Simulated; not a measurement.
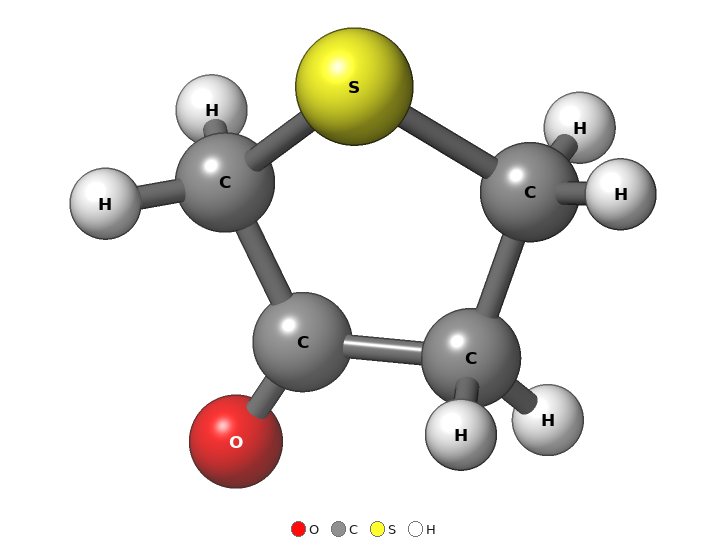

Starting geometry of the run.

Input:

```yaml
crystal:
  periodic: [false, false, false]
  atoms:
    - {symbol: O, position_ang: [0.476123, -0.542325, 2.190423]}
    - {symbol: C, position_ang: [0.280240, -0.157321, 1.071728]}
    - {symbol: C, position_ang: [0.296741, -1.033973, -0.164035]}
    - {symbol: C, position_ang: [-0.411382, -0.295915, -1.281561]}
    - {symbol: S, position_ang: [0.016945, 1.456711, -1.058393]}
    - {symbol: C, position_ang: [-0.019306, 1.298219, 0.735131]}
    - {symbol: H, position_ang: [1.351189, -1.187085, -0.419769]}
    - {symbol: H, position_ang: [-0.133226, -2.009199, 0.070787]}
    - {symbol: H, position_ang: [-1.494897, -0.424911, -1.223328]}
    - {symbol: H, position_ang: [-0.082201, -0.600466, -2.274210]}
    - {symbol: H, position_ang: [0.720953, 1.946270, 1.204303]}
    - {symbol: H, position_ang: [-1.001170, 1.549994, 1.148924]}
basis:
  gaussian: {orbitals: "6-31G*"}
hamiltonian: {xc: {name: PBE}, dispersion: d3bjatm}
md: {timestep: 1 fs, n_steps: 20, ensemble: nvt_nose_hoover, temperature: 700, initial_velocities: maxwell_boltzmann, seed: 509}
```

Command:

```sh
dft run in.yaml --threads 4 --pin off --events-out ev --progress --plain --max-ram 10444MiB
```

What the program printed (its end):

```
mean field -17114.67681722 eV, -628.9527722881 hartree, gradient 2.0e-5 eV, S^2 0.000000; 1 other end points of the search recorded, 0 dependent functions left out
the calculation of the forces begins
reference -17114.67684113 eV, -628.9527731668 hartree; 27, 27 occupied and 79, 79 virtual orbitals, 1269 factors
md step    20: t =    20.00 fs  T =   283.6 K  F+E_penalty+E_count = -17114.97805854 eV  E_kin = 0.366620 eV  conserved = -17114.61968347 eV  (53 SCF iters, 3 dispersion substeps)
Total energy: -17114.97808245 eV, -628.9638435813 hartree
Atom 0 at     0.461943    -0.594692     2.309071 Å, force     0.081958    -0.197039    -0.587075 eV/Å
Atom 1 at     0.311145    -0.250460     1.151136 Å, force    -1.153937     2.665038    -0.208473 eV/Å
Atom 2 at     0.300612    -1.061735    -0.107149 Å, force    -0.596841    -1.293572    -2.123075 eV/Å
Atom 3 at    -0.380704    -0.287751    -1.407957 Å, force     1.137962    -0.237917     2.429069 eV/Å
Atom 4 at    -0.046576     1.498982    -1.123765 Å, force     0.696838     0.439868     1.010617 eV/Å
Atom 5 at     0.061293     1.360658     0.757378 Å, force     1.634715    -1.776108    -0.602830 eV/Å
Atom 6 at     1.384488    -1.295822    -0.329260 Å, force    -0.689447     0.210350    -0.084939 eV/Å
Atom 7 at    -0.208477    -2.073543     0.035659 Å, force     0.513952     0.968515     0.043578 eV/Å
Atom 8 at    -1.470587    -0.374369    -1.436915 Å, force    -0.121084    -0.631256    -0.009876 eV/Å
Atom 9 at     0.094138    -0.564056    -2.357109 Å, force    -0.064153    -0.232378     0.023030 eV/Å
Atom 10 at     0.902987     1.905682     1.249322 Å, force    -0.161161    -0.041596    -0.660336 eV/Å
Atom 11 at    -0.836838     1.762754     1.157974 Å, force    -1.278801     0.126094     0.770311 eV/Å
Dipole moment:    -0.079452    -0.261550    -0.261585 e Å
```

The run converged.

The run behind this (12 atoms in its input) took 38 s on 4 threads of Intel Xeon at 2.7 GHz. The host was shared, and the program was a development build.
